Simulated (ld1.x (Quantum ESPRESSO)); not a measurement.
# Terbium: generating and testing a PAW potential, part 2 of 2

Aim: build the potential from the settings below, then test how well it stands in for the atom: other configurations, scattering, ghost states and the plane-wave cutoff that it needs.

ld1.x (Quantum ESPRESSO) 7.5; PBE, scalar-relativistic. Step numbers count through all parts.

### Step 3. Configuration tests

Tb.test.in

```
 &input
   title='Tb', zed=65., rel=1, dft='PBE', iswitch=2,
   config='[Xe] 4f9 5d0 6s0 6p0'
 /
 &test
   file_pseudo='Tb.UPF', nconf=8,
   configts(1)='4f9 5s2 5p6 5d0 6s0 6p0',
   configts(2)='4f9 5s2 5p6 5d0 6s2 6p0',
   configts(3)='4f9 5s2 5p6 5d0 6s1 6p0',
   configts(4)='4f8 5s2 5p6 5d0 6s0 6p0',
   configts(5)='4f9 5s2 5p6 5d1 6s1 6p0',
   configts(6)='4f9 5s2 5p6 5d0 6s0 6p1',
   configts(7)='4f8 5s2 5p6 5d1 6s2 6p0',
   configts(8)='4f9 5s2 5p6 5d0 6s1 6p1'
 /
```

On the command line:

```
$ ld1.x < Tb.test.in > Tb.test.out
```

Tb.test.out, the pseudopotential blocks, each with the warnings that came before it:

```text
     ---------------------- Testing the pseudopotential ----------------------

     Tb
     scalar relativistic calculation

     atomic number is 65.00   valence charge is 19.00
     dft =SLA  PW   PBX  PBC   lsd =0 sic =0 latt =0  beta=0.20 tr2=1.0E-14
     mesh =1263 r(mesh) =  99.54529 xmin = -7.00 dx = 0.01250

     n l     nl             e AE (Ry)        e PS (Ry)    De AE-PS (Ry)
     4 3     4F   1( 9.00)       -1.23653       -1.23653        0.00000
     1 0     5S   1( 2.00)       -4.51437       -4.51437        0.00000
     2 1     5P   1( 6.00)       -2.84375       -2.84375        0.00000
     3 2     5D   1( 0.00)       -0.99868       -0.99869        0.00000
     2 0     6S   1( 0.00)       -1.05344       -1.05344        0.00000
     3 1     6P   1( 0.00)       -0.73916       -0.73917        0.00001

     eps = 5.1E-15  iter =  7

     Etot =  -23416.590081 Ry,  -11708.295041 Ha, -318598.938634 eV
     Etotps =  -727.187018 Ry,    -363.593509 Ha,   -9893.883407 eV

     Ekin =     491.815623 Ry,     245.907812 Ha,    6691.492445 eV
     Encl =    -934.079838 Ry,    -467.039919 Ha,  -12708.803629 eV
     Ehrt =     226.250612 Ry,     113.125306 Ha,    3078.296395 eV
     Ecxc =    -511.173415 Ry,    -255.586708 Ha,   -6954.868617 eV

     ---------------------- End of pseudopotential test ----------------------

     ---------------------- Testing the pseudopotential ----------------------

     Tb
     scalar relativistic calculation

     atomic number is 65.00   valence charge is 19.00
     dft =SLA  PW   PBX  PBC   lsd =0 sic =0 latt =0  beta=0.20 tr2=1.0E-14
     mesh =1263 r(mesh) =  99.54529 xmin = -7.00 dx = 0.01250

     n l     nl             e AE (Ry)        e PS (Ry)    De AE-PS (Ry)
     4 3     4F   1( 9.00)       -0.22265       -0.21505       -0.00760  !
     1 0     5S   1( 2.00)       -3.48997       -3.49200        0.00204
     2 1     5P   1( 6.00)       -1.82491       -1.82444       -0.00048
     3 2     5D   1( 0.00)       -0.09556       -0.08867       -0.00689  !
     2 0     6S   1( 2.00)       -0.27228       -0.27277        0.00049
     3 1     6P   1( 0.00)       -0.08613       -0.08605       -0.00008

     eps = 3.4E-15  iter = 18

     Etot =  -23417.890058 Ry,  -11708.945029 Ha, -318616.625721 eV
     Etotps =  -728.488453 Ry,    -364.244226 Ha,   -9911.590329 eV
     dEtot_ae =      -1.299977 Ry
     dEtot_ps =      -1.301435 Ry,   Delta E=       0.001458 Ry

     Ekin =     492.641849 Ry,     246.320924 Ha,    6702.733812 eV
     Encl =    -953.948095 Ry,    -476.974047 Ha,  -12979.125029 eV
     Ehrt =     244.545676 Ry,     122.272838 Ha,    3327.213417 eV
     Ecxc =    -511.727882 Ry,    -255.863941 Ha,   -6962.412528 eV

     ---------------------- End of pseudopotential test ----------------------

     ---------------------- Testing the pseudopotential ----------------------

     Tb
     scalar relativistic calculation

     atomic number is 65.00   valence charge is 19.00
     dft =SLA  PW   PBX  PBC   lsd =0 sic =0 latt =0  beta=0.20 tr2=1.0E-14
     mesh =1263 r(mesh) =  99.54529 xmin = -7.00 dx = 0.01250

     n l     nl             e AE (Ry)        e PS (Ry)    De AE-PS (Ry)
     4 3     4F   1( 9.00)       -0.68946       -0.68509       -0.00437
     1 0     5S   1( 2.00)       -3.96157       -3.96288        0.00131
     2 1     5P   1( 6.00)       -2.29533       -2.29526       -0.00007
     3 2     5D   1( 0.00)       -0.51132       -0.50637       -0.00496
     2 0     6S   1( 1.00)       -0.64230       -0.64290        0.00060
     3 1     6P   1( 0.00)       -0.39677       -0.39695        0.00018

     eps = 5.3E-15  iter = 16

     Etot =  -23417.437082 Ry,  -11708.718541 Ha, -318610.462666 eV
     Etotps =  -728.034696 Ry,    -364.017348 Ha,   -9905.416654 eV
     dEtot_ae =      -0.847001 Ry
     dEtot_ps =      -0.847678 Ry,   Delta E=       0.000677 Ry

     Ekin =     492.393634 Ry,     246.196817 Ha,    6699.356686 eV
     Encl =    -944.875783 Ry,    -472.437891 Ha,  -12855.689942 eV
     Ehrt =     235.903088 Ry,     117.951544 Ha,    3209.625019 eV
     Ecxc =    -511.455635 Ry,    -255.727818 Ha,   -6958.708417 eV

     ---------------------- End of pseudopotential test ----------------------

     Warning: n=1, l=0 expected 0 nodes, found 1
     Warning: n=4, l=3 expected 0 nodes, found 1
     ---------------------- Testing the pseudopotential ----------------------

     Tb
     scalar relativistic calculation

     atomic number is 65.00   valence charge is 19.00
     dft =SLA  PW   PBX  PBC   lsd =0 sic =0 latt =0  beta=0.20 tr2=1.0E-14
     mesh =1263 r(mesh) =  99.54529 xmin = -7.00 dx = 0.01250

     n l     nl             e AE (Ry)        e PS (Ry)    De AE-PS (Ry)
     4 3     4F   1( 8.00)       -2.51531       -2.45768       -0.05763  !
     1 0     5S   1( 2.00)       -5.62160       -5.63911        0.01751  !
     2 1     5P   1( 6.00)       -3.87641       -3.87371       -0.00270
     3 2     5D   1( 0.00)       -1.82132       -1.80474       -0.01658  !
     2 0     6S   1( 0.00)       -1.67715       -1.72301        0.04586  !
     3 1     6P   1( 0.00)       -1.27135       -1.28464        0.01329  !

     eps = 5.2E-15  iter = 20

     Etot =  -23414.730380 Ry,  -11707.365190 Ha, -318573.636102 eV
     Etotps =  -725.347201 Ry,    -362.673600 Ha,   -9868.851418 eV
     dEtot_ae =       1.859702 Ry
     dEtot_ps =       1.839817 Ry,   Delta E=       0.019885 Ry

     Ekin =     485.089104 Ry,     242.544552 Ha,    6599.973491 eV
     Encl =    -908.045070 Ry,    -454.022535 Ha,  -12354.582562 eV
     Ehrt =     207.214281 Ry,     103.607140 Ha,    2819.293914 eV
     Ecxc =    -509.605516 Ry,    -254.802758 Ha,   -6933.536262 eV

     ---------------------- End of pseudopotential test ----------------------

     ---------------------- Testing the pseudopotential ----------------------

     Tb
     scalar relativistic calculation

     atomic number is 65.00   valence charge is 19.00
     dft =SLA  PW   PBX  PBC   lsd =0 sic =0 latt =0  beta=0.20 tr2=1.0E-14
     mesh =1263 r(mesh) =  99.54529 xmin = -7.00 dx = 0.01250

     n l     nl             e AE (Ry)        e PS (Ry)    De AE-PS (Ry)
     4 3     4F   1( 9.00)       -0.16516       -0.17647        0.01131  !
     1 0     5S   1( 2.00)       -3.42622       -3.41362       -0.01260  !
     2 1     5P   1( 6.00)       -1.76618       -1.75599       -0.01019  !
     3 2     5D   1( 1.00)       -0.06939       -0.07519        0.00581  !
     2 0     6S   1( 1.00)       -0.25509       -0.25106       -0.00404
     3 1     6P   1( 0.00)       -0.08227       -0.07957       -0.00270

     eps = 5.1E-15  iter = 19

     Etot =  -23417.708250 Ry,  -11708.854125 Ha, -318614.152090 eV
     Etotps =  -728.309587 Ry,    -364.154794 Ha,   -9909.156743 eV
     dEtot_ae =      -1.118168 Ry
     dEtot_ps =      -1.122570 Ry,   Delta E=       0.004401 Ry

     Ekin =     491.612968 Ry,     245.806484 Ha,    6688.735183 eV
     Encl =    -953.662440 Ry,    -476.831220 Ha,  -12975.238502 eV
     Ehrt =     245.521121 Ry,     122.760561 Ha,    3340.485029 eV
     Ecxc =    -511.781237 Ry,    -255.890618 Ha,   -6963.138452 eV

     ---------------------- End of pseudopotential test ----------------------

     ---------------------- Testing the pseudopotential ----------------------

     Tb
     scalar relativistic calculation

     atomic number is 65.00   valence charge is 19.00
     dft =SLA  PW   PBX  PBC   lsd =0 sic =0 latt =0  beta=0.20 tr2=1.0E-14
     mesh =1263 r(mesh) =  99.54529 xmin = -7.00 dx = 0.01250

     n l     nl             e AE (Ry)        e PS (Ry)    De AE-PS (Ry)
     4 3     4F   1( 9.00)       -0.78596       -0.78429       -0.00167
     1 0     5S   1( 2.00)       -4.06137       -4.06191        0.00054
     2 1     5P   1( 6.00)       -2.39304       -2.39302       -0.00002
     3 2     5D   1( 0.00)       -0.58532       -0.58323       -0.00209
     2 0     6S   1( 0.00)       -0.69782       -0.69810        0.00028
     3 1     6P   1( 1.00)       -0.44853       -0.44862        0.00009

     eps = 7.4E-16  iter = 14

     Etot =  -23417.189516 Ry,  -11708.594758 Ha, -318607.094359 eV
     Etotps =  -727.786764 Ry,    -363.893382 Ha,   -9902.043365 eV
     dEtot_ae =      -0.599435 Ry
     dEtot_ps =      -0.599746 Ry,   Delta E=       0.000311 Ry

     Ekin =     492.256605 Ry,     246.128302 Ha,    6697.492303 eV
     Encl =    -942.801386 Ry,    -471.400693 Ha,  -12827.466332 eV
     Ehrt =     234.147135 Ry,     117.073568 Ha,    3185.734069 eV
     Ecxc =    -511.389118 Ry,    -255.694559 Ha,   -6957.803405 eV

     ---------------------- End of pseudopotential test ----------------------

     ---------------------- Testing the pseudopotential ----------------------

     Tb
     scalar relativistic calculation

     atomic number is 65.00   valence charge is 19.00
     dft =SLA  PW   PBX  PBC   lsd =0 sic =0 latt =0  beta=0.20 tr2=1.0E-14
     mesh =1263 r(mesh) =  99.54529 xmin = -7.00 dx = 0.01250

     n l     nl             e AE (Ry)        e PS (Ry)    De AE-PS (Ry)
     4 3     4F   1( 8.00)       -0.65926       -0.58059       -0.07867  !
     1 0     5S   1( 2.00)       -3.76855       -3.76824       -0.00031
     2 1     5P   1( 6.00)       -2.04978       -2.03199       -0.01779  !
     3 2     5D   1( 1.00)       -0.17811       -0.12089       -0.05722  !
     2 0     6S   1( 2.00)       -0.30826       -0.31834        0.01008  !
     3 1     6P   1( 0.00)       -0.09790       -0.10018        0.00228

     eps = 5.6E-15  iter = 29

     Etot =  -23417.588581 Ry,  -11708.794291 Ha, -318612.523920 eV
     Etotps =  -728.187743 Ry,    -364.093872 Ha,   -9907.498973 eV
     dEtot_ae =      -0.998500 Ry
     dEtot_ps =      -1.000726 Ry,   Delta E=       0.002226 Ry

     Ekin =     486.825596 Ry,     243.412798 Ha,    6623.599657 eV
     Encl =    -943.680900 Ry,    -471.840450 Ha,  -12839.432736 eV
     Ehrt =     239.520611 Ry,     119.760305 Ha,    3258.843925 eV
     Ecxc =    -510.853049 Ry,    -255.426525 Ha,   -6950.509820 eV

     ---------------------- End of pseudopotential test ----------------------

     ---------------------- Testing the pseudopotential ----------------------

     Tb
     scalar relativistic calculation

     atomic number is 65.00   valence charge is 19.00
     dft =SLA  PW   PBX  PBC   lsd =0 sic =0 latt =0  beta=0.20 tr2=1.0E-14
     mesh =1263 r(mesh) =  99.54529 xmin = -7.00 dx = 0.01250

     n l     nl             e AE (Ry)        e PS (Ry)    De AE-PS (Ry)
     4 3     4F   1( 9.00)       -0.32500       -0.32030       -0.00470
     1 0     5S   1( 2.00)       -3.59597       -3.59730        0.00133
     2 1     5P   1( 6.00)       -1.92982       -1.92958       -0.00023
     3 2     5D   1( 0.00)       -0.17041       -0.16554       -0.00487
     2 0     6S   1( 1.00)       -0.32952       -0.32994        0.00042
     3 1     6P   1( 1.00)       -0.13148       -0.13149        0.00001

     eps = 2.4E-15  iter = 16

     Etot =  -23417.697965 Ry,  -11708.848982 Ha, -318614.012157 eV
     Etotps =  -728.295787 Ry,    -364.147893 Ha,   -9908.968979 eV
     dEtot_ae =      -1.107883 Ry
     dEtot_ps =      -1.108769 Ry,   Delta E=       0.000886 Ry

     Ekin =     492.573596 Ry,     246.286798 Ha,    6701.805183 eV
     Encl =    -951.831612 Ry,    -475.915806 Ha,  -12950.328815 eV
     Ehrt =     242.618740 Ry,     121.309370 Ha,    3300.996117 eV
     Ecxc =    -511.656510 Ry,    -255.828255 Ha,   -6961.441464 eV

     ---------------------- End of pseudopotential test ----------------------
```

The tests as a table, with energies relative to 4f9 5s2 5p6 5d0 6s0 6p0. A star marks tests that logged a warning.

```csv
valence configuration,charge,ΔE all-electron (eV),error AE − PS (meV)
4f9 5s2 5p6 5d0 6s2 6p0,0,-17.687,+20
4f9 5s2 5p6 5d0 6s1 6p0,+1,-11.524,+9.2
4f8 5s2 5p6 5d0 6s0 6p0 *,+3,25.303,+271
4f9 5s2 5p6 5d1 6s1 6p0,0,-15.213,+60
4f9 5s2 5p6 5d0 6s0 6p1,+1,-8.156,+4.2
4f8 5s2 5p6 5d1 6s2 6p0,0,-13.585,+30
4f9 5s2 5p6 5d0 6s1 6p1,0,-15.074,+12
```

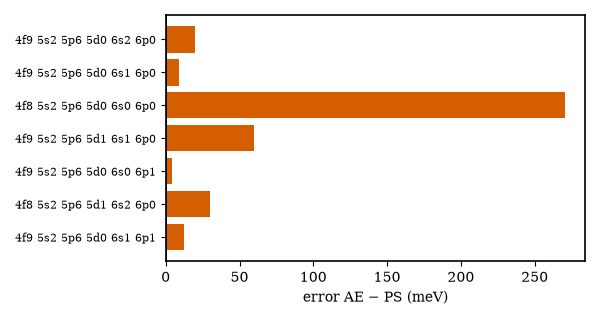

Error of the potential in each test configuration.

### Step 4. Logarithmic derivatives

Taken from the files of the generation run. The phase is arctan(r·u′/u) with u = r·R, unwrapped, with energies in Ry. A pole is an energy at which the radial function vanishes at the test radius. The pseudo phase is shifted by a multiple of π to meet the all-electron one at the reference energy. Levels narrower than the energy grid can be missing from the poles. Left out: d, where the overlap operator is not positive , so their phases aren't trusted. The last column is the largest difference on the grid between −1 and +1 Ry.

| channel | radius (bohr) | reference (Ry) | poles AE | poles PS | window around the reference with phases within 0.05 rad (Ry) | largest difference near zero (rad) |
| --- | --- | --- | --- | --- | --- | --- |
| s | 3.93 | -1.05 | -0.39, 3.53 | -0.39, 2.91 | below 0.9 | 0.031 |
| p | 3.93 | -0.74 | -2.83, 0.39, 4.55 | -2.83, 0.39, 4.40 | below 2.1 | 0.000 |
| f | 3.93 | -1.24 | -1.22, 1.01, 4.15 | -1.22, 1.01, 4.39 | below 2.2 | 0.014 |

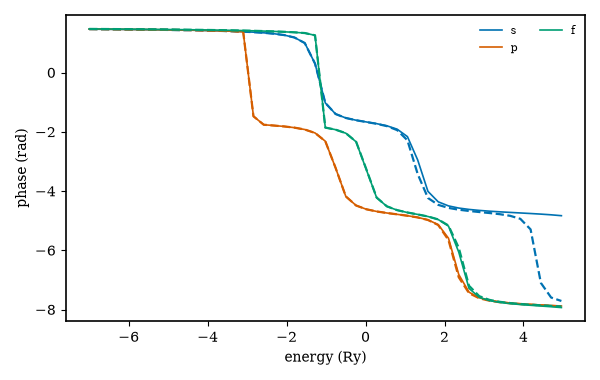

Phases by channel: all-electron solid, pseudo dashed.

### Step 5. Cutoff and ghost test in a Bessel basis

A separate test, outside the generator: the pseudo-atom's Hamiltonian at the reference potential is diagonalised in spherical Bessel functions j_l(qr) that vanish at 20 bohr, with q² up to the cutoff.

No cutoffs are read. The overlap operator is not positive in d (lowest eigenvalue -0.005), so the test is not defined there. The ghost test is not conclusive.

### Step 6. Results

This closing draws on all 2 parts.

| quantity | value |
| --- | --- |
| cutoffs | not determined |
| bound ghosts | not determined |
| largest test error (AE − PS) | +271 meV, for 4f8 5s2 5p6 5d0 6s0 6p0 (this test logged a warning) |
| largest phase difference near zero energy, channels read | 0.031 rad |
| lowest eigenvalue of the overlap (Bessel basis) | -0.005 (d) |

In words: The overlap operator is not positive definite in d, so a plane-wave run would break down once the basis is large enough. By total energies transferability is poor: the largest error is 271 meV on 25.3 eV, for 4f8 5s2 5p6 5d0 6s0 6p0. No cutoffs are read. Ghosts could not be judged. Of the channels read, s scatters worst near zero energy, by up to 0.03 rad.

The run behind this took 2.6 s (wall time) on one thread (processor not recorded).
